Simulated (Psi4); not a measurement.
**B2PLYP/def2-TZVP (core potential, density fitting for correlation) run of HfH4 (SMILES [H][Hf]([H])([H])[H])**

Aim: the energy change on altering one bond length of HfH4 at B2PLYP/def2-TZVP (core potential, density fitting for correlation), from 2 runs. 

The calculation is run with Psi4 1.11.

1 further run of the same task is left out (it didn't finish).

## Step 1: Starting point

HfH4: 5 atoms, total charge 0, spin state singlet. As SMILES, `[H][Hf]([H])([H])[H]`. Geometry: a GFN2-xTB relaxation, a rough one for these elements and not checked as a minimum.

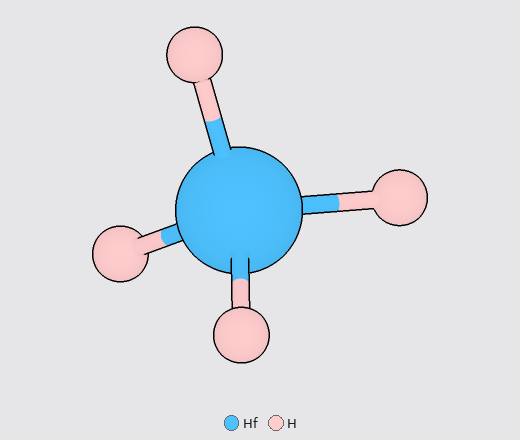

The structure, seen from a chosen angle (hafnium blue, hydrogen pink).

## Step 2: A single-point energy at B2PLYP/def2-TZVP (core potential, density fitting for correlation)

run_ase.py

```python
import numpy as np
from ase.calculators.psi4 import Psi4
from ase import Atoms

atoms = Atoms(['Hf', 'H', 'H', 'H', 'H'], positions=[
    [0.000070, 0.000180, -0.000140],
    [0.010430, -0.017760, 1.863600],
    [1.753220, 0.010280, -0.631130],
    [-0.886000, 1.525370, -0.601880],
    [-0.877720, -1.518080, -0.630450],
])
calc = Psi4(atoms=atoms, method='b2plyp', basis='def2-TZVP', memory='1600MB', num_threads=1, charge=0, multiplicity=1, label='psi4-calc')
calc.psi4.set_options({'puream': True, 'e_convergence': 1e-09, 'd_convergence': 1e-08, 'scf_type': 'pk', 'dft_radial_points': 99, 'dft_spherical_points': 590, 'num_frozen_docc': 0})
atoms.calc = calc

print(f'energy: {atoms.get_potential_energy():.6f} eV')
```

Started as:

```console
$ python run_ase.py
```

psi4-calc.dat:

```text
[...]
    !!!  WARNING: ECP capability is in beta. Please check occupations closely.  !!!
[...]
  Running in c1 symmetry.
[...]
  Nuclear repulsion =   14.673090977386636
[...]
  Multiplicity = 1
[...]
  Nalpha       = 8
  Nbeta        = 8
[...]
    Number of basis functions: 64
[...]
   @RKS iter   1:   -50.07406164521608   -5.83019e-01   2.90448e-03 DIIS/ADIIS
[...]
   @RKS iter  10:   -50.10404671668988   -9.27969e-12   6.78986e-09 DIIS
[...]
    Orbital Energies [Eh]
    ---------------------
    Doubly Occupied:
       1A     -2.694146     2A     -1.461731     3A     -1.461724
       4A     -1.461720     5A     -0.408163     6A     -0.356103
       7A     -0.356056     8A     -0.356037
[...]
  @RKS Final Energy:   -50.10404671668988
   => Energetics <=
    Nuclear Repulsion Energy =             14.6730909773866358
    One-Electron Energy =                -109.9492843803229363
    Two-Electron Energy =                  48.6937916610060029
    DFT Exchange-Correlation Energy =      -3.5216449747595848
    Empirical Dispersion Energy =           0.0000000000000000
    VV10 Nonlocal Energy =                  0.0000000000000000
    Total Energy =                        -50.1040467166898793
[...]
 Multipole Moments:
 ------------------------------------------------------------------------------------
     Multipole            Electronic (a.u.)      Nuclear  (a.u.)        Total (a.u.)
 ------------------------------------------------------------------------------------
 L = 1.  Multiply by 2.5417464519 to convert [e a0] to [Debye]
 Dipole X            :          0.0010352           -0.0006034            0.0004317
 Dipole Y            :          0.0020614           -0.0015689            0.0004924
 Dipole Z            :         -0.0018559            0.0012069           -0.0006490
 Magnitude           :                                                    0.0009220
[...]
```

The script printed:

```text
energy: -1365.900760 eV
```

Wall time 9 s (1 thread of Intel Xeon Platinum 8259CL at 2.50GHz (Skylake/Cascade Lake), shared host); peak memory 0.75 GiB.

## Step 3: The distorted shape, same level

h4hf.xyz

```xyz
5
H4Hf
Hf     0.263430     0.455699     0.188970
H      0.273790     0.437759     2.052710
H      2.016580     0.465799    -0.442020
H     -0.622640     1.980889    -0.412770
H     -0.877720    -1.518080    -0.630450
```

job.py

```python
import psi4

psi4.set_memory(1600000000)
psi4.set_num_threads(1)
psi4.set_output_file('h4hf.out', False)

with open('h4hf.xyz') as f:
    atoms = ''.join(f.readlines()[2:])
mol = psi4.geometry('0 1\n' + atoms + 'symmetry c1')

options = {'basis': 'def2-TZVP', 'puream': True, 'e_convergence': 1e-09, 'd_convergence': 1e-08, 'scf_type': 'pk', 'dft_radial_points': 99, 'dft_spherical_points': 590, 'num_frozen_docc': 0}
psi4.set_options(options)

e, wfn = psi4.energy("b2plyp", return_wfn=True)
print(f'total energy {e:.8f} hartree = {e * 27.211386:.5f} eV')
for k, v in sorted(psi4.core.scalar_variables().items()):
    print(f'{k:45s} {v:18.10f}')
```

Started as:

```console
$ python job.py
```

h4hf.out:

```text
[...]
    !!!  WARNING: ECP capability is in beta. Please check occupations closely.  !!!
[...]
  Running in c1 symmetry.
[...]
  Nuclear repulsion =   13.816724086068019
[...]
  Multiplicity = 1
[...]
  Nalpha       = 8
  Nbeta        = 8
[...]
    Number of basis functions: 64
[...]
   @RKS iter   1:   -50.02571718726939   -5.52373e-01   3.26245e-03 DIIS/ADIIS
[...]
   @RKS iter  11:   -50.06684178804944   -2.11742e-12   4.55771e-09 DIIS
[...]
    Orbital Energies [Eh]
    ---------------------
    Doubly Occupied:
       1A     -2.723964     2A     -1.489065     3A     -1.488780
       4A     -1.488777     5A     -0.414550     6A     -0.372144
       7A     -0.372093     8A     -0.305039
[...]
  @RKS Final Energy:   -50.06684178804944
   => Energetics <=
    Nuclear Repulsion Energy =             13.8167240860680192
    One-Electron Energy =                -107.9934629794011016
    Two-Electron Energy =                  47.5902220453465361
    DFT Exchange-Correlation Energy =      -3.4803249400628977
    Empirical Dispersion Energy =           0.0000000000000000
    VV10 Nonlocal Energy =                  0.0000000000000000
    Total Energy =                        -50.0668417880494445
[...]
 Multipole Moments:
 ------------------------------------------------------------------------------------
     Multipole            Electronic (a.u.)      Nuclear  (a.u.)        Total (a.u.)
 ------------------------------------------------------------------------------------
 L = 1.  Multiply by 2.5417464519 to convert [e a0] to [Debye]
 Dipole X            :          0.7714595           -0.4546614            0.3167980
 Dipole Y            :          1.3346016           -0.7869276            0.5476741
 Dipole Z            :          0.5514394           -0.3248370            0.2266024
 Magnitude           :                                                    0.6720540
[...]
```

Standard output:

```text
total energy -50.15878205 hartree = -1364.88998 eV
B2PLYP DOUBLE-HYBRID CORRECTION ENERGY             -0.0919402632
B2PLYP TOTAL ENERGY                               -50.1587820512
CURRENT ENERGY                                    -50.1587820512
CURRENT REFERENCE ENERGY                          -50.0668417880
DD SOLVATION ENERGY                                 0.0000000000
DFT FUNCTIONAL TOTAL ENERGY                       -50.0668417880
DFT TOTAL ENERGY                                  -50.1587820512
DFT VV10 ENERGY                                     0.0000000000
DFT XC ENERGY                                      -3.4803249401
DOUBLE-HYBRID CORRECTION ENERGY                    -0.0919402632
GRID ELECTRONS ALPHA                                7.9999998029
GRID ELECTRONS BETA                                 7.9999998029
GRID ELECTRONS TOTAL                               15.9999996057
NUCLEAR REPULSION ENERGY                           13.8167240861
ONE-ELECTRON ENERGY                              -107.9934629794
PCM POLARIZATION ENERGY                             0.0000000000
PE ENERGY                                           0.0000000000
SCF ITERATION ENERGY                              -50.0668417880
SCF ITERATIONS                                     11.0000000000
SCF TOTAL ENERGY                                  -50.0668417880
TWO-ELECTRON ENERGY                                47.5902220453
XC GRID RADIAL POINTS                              99.0000000000
XC GRID SPHERICAL POINTS                          590.0000000000
XC GRID TOTAL POINTS                           281144.0000000000
```

It took 8.7 s on 1 thread of Intel Xeon Platinum 8259CL at 2.50GHz (Skylake/Cascade Lake), shared host; peak memory 0.72 GiB.

## Step 4: Results

At B2PLYP/def2-TZVP (core potential, density fitting for correlation):

| quantity | value |
| --- | --- |
| first shape: total energy | -50.19593 Eh |
| first shape: HOMO energy (SCF part's orbitals) | -9.69 eV |
| first shape: LUMO energy (SCF part's orbitals) | -0.72 eV |
| first shape: HOMO–LUMO gap (SCF part's orbitals) | 8.96 eV |
| distorted shape: total energy | -50.15878 Eh |
| distorted shape: HOMO energy (SCF part's orbitals) | -8.30 eV |
| distorted shape: LUMO energy (SCF part's orbitals) | -1.18 eV |
| distorted shape: HOMO–LUMO gap (SCF part's orbitals) | 7.12 eV |
| energy change with the Hf1–H5 bond stretched from 1.864 to 2.423 Å | 1.011 eV |

In words: With the Hf1–H5 bond stretched from 1.864 to 2.423 Å the energy rises by 1.01 eV (23 kcal/mol). The first shape isn't relaxed at this level, so the change isn't measured from a minimum.
